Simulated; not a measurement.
A series of calculations on BH$_{2}$F$_{2}$

### Relaxation

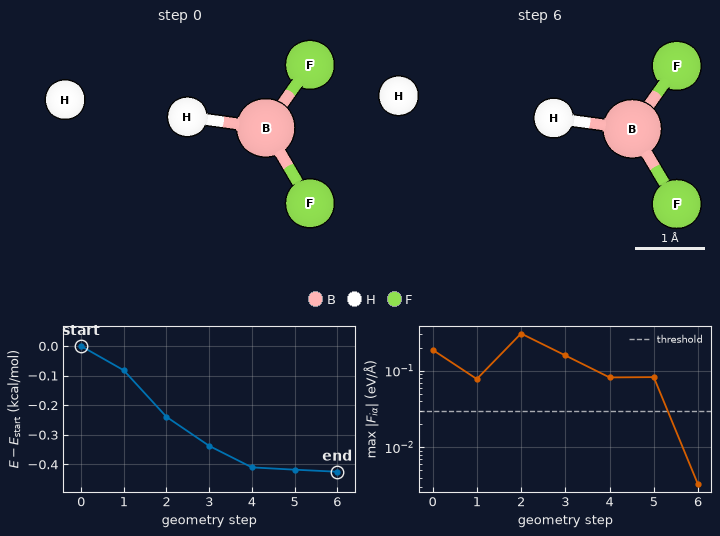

First and last geometry of a relaxation of BH2F2 (multiplicity 2), with the history of the run. A ball-and-stick model, seen at a tilt.

The run was meant to prepare an end point of a later path (reaction) calculation, from a guessed geometry; whether the relaxed structure still is that end point isn't judged here.

Level of theory: UKS r2SCAN-D4/6-31G* in the program.

Input
```yaml
crystal:
  periodic: [false, false, false]
  atoms:
    - { symbol: B, position_ang: [0.0, 3.6e-05, -0.076423] }
    - { symbol: H, position_ang: [0.0, 0.000193, 1.118327] }
    - { symbol: F, position_ang: [1.135402, -8.0e-05, -0.751661] }
    - { symbol: F, position_ang: [-1.135402, -8.0e-05, -0.751661] }
    - { symbol: H, position_ang: [0.0, -6.8e-05, 2.981418] }
magnetization:
  spin_polarized: true
  initial_magnetization: 1
basis:
  gaussian: { orbitals: "6-31G*" }
hamiltonian:
  xc: r2scan
  dispersion: d4
relax:
  f_tol: 0.03
  max_steps: 50
```

Run as
```bash
dft run input.yaml --threads 1 --pin off --max-ram 2048MiB --backend cpu --events-out ev --progress --plain --runs-dir out
```

**What do the curves and the structures tell?**

It converged. H5 moves most after the best rigid fit: 0.41 Å. By element the largest moves are H 0.41 Å, F 0.10 Å, B 0.10 Å. Over 6 geometry steps the energy falls by 0.42 kcal/mol. The largest force component goes from 0.19 to 0.0033 eV/Å.

### Relaxation

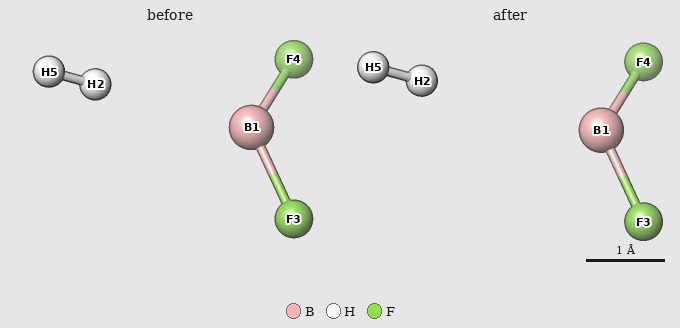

The structure of BH₂F₂ (multiplicity 2) before (left) and after (right) a relaxation, at one scale.

The picture is a ball-and-stick view, seen at a tilt.

The run was meant to prepare an end point of a later path (reaction) calculation, from a guessed geometry; whether the relaxed structure still is that end point isn't judged here.

Level of theory: UKS r2SCAN-D4/6-31G*. (collinear spin; force threshold 0.03 eV/Å; at most 50 steps)

> Summarise the run.

The energy falls by 0.049 eV in 2 geometry steps. Largest force component: 1.5 eV/Å at the start, 0.0066 eV/Å at the end. H5 moves most after the best rigid fit: 0.24 Å. By element the largest moves are H 0.24 Å, B 0.15 Å, F 0.15 Å. Near-neighbour distances that change, for instance: H2–H5 0.711 → 0.745 Å. The run took 10 s on 1 thread of Arm Neoverse V1, on a shared host, peak memory 0.14 GiB.

Limits of the set-up: the start holds two separate molecules, 2.4 Å apart at their closest, whose relative position is a soft coordinate.

### Path

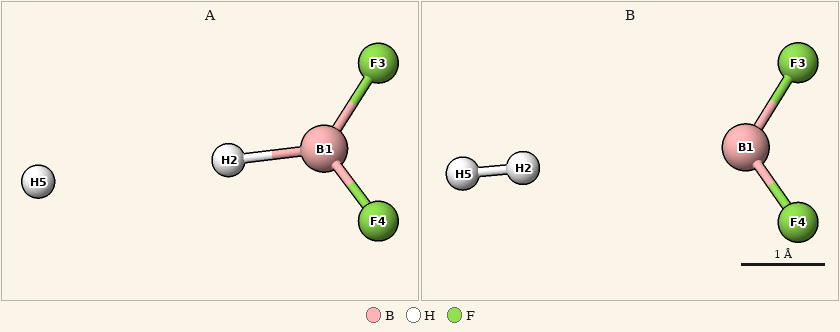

The two relaxed end points of a path for BH2F2 (multiplicity 2), made up at the start of BHF₂ and H. A ball-and-stick model, seen at a tilt.

These are results of UKS r2SCAN-D4/6-31G* in the program, not measurements.

Set-up: 5 movable images; climbing image; force threshold 0.03 eV/Å; iteration limit 60.

Start:
```xyz
5

B     0.0000    0.0025   -0.1765
H     0.0000    0.0090    1.0175
F     1.1333   -0.0014   -0.8540
F    -1.1333   -0.0014   -0.8540
H     0.0000   -0.0088    3.3870
```

End:
```xyz
5

B     0.0000    0.0003   -0.4873
H     0.0000   -0.0005    2.2663
F     1.1455    0.0005   -1.1349
F    -1.1455    0.0005   -1.1349
H     0.0000   -0.0008    3.0108
```

Predict the minimum-energy path and its barrier.

The highest point, image 3, lies 0.35 eV above the start and 0.23 eV above the end; the end is at +0.12 eV relative to the start. A hydrogen atom shifts from one atom to another. Breaking: B1–H2 (1.19 → 1.54 at the top → 2.75 Å). Forming: H2–H5 (2.37 → 0.90 at the top → 0.74 Å). The band converged in 14 iterations. The largest component of the band force went from 1.9 to 0.02 eV/Å. The climbing image converged on the top of the path. Its vibrational analysis gives one imaginary mode (981i cm⁻¹), as a transition state must have.

Energies of the converged images:

```csv
image,path (Å),E (eV)
0,0.00,0.000
1,0.40,0.013
2,0.80,0.085
3,1.19,0.354
4,1.68,0.213
5,2.16,0.141
6,2.64,0.123
```

The geometry at the top of the path:

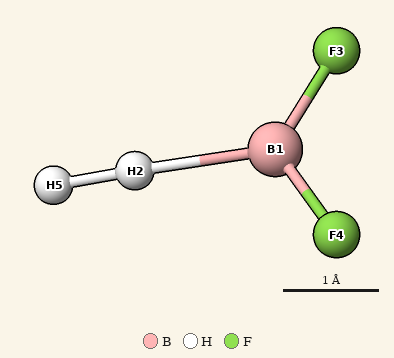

Limits of the set-up: the start holds two separate molecules, 2.4 Å apart at their closest, whose relative position is a soft coordinate.
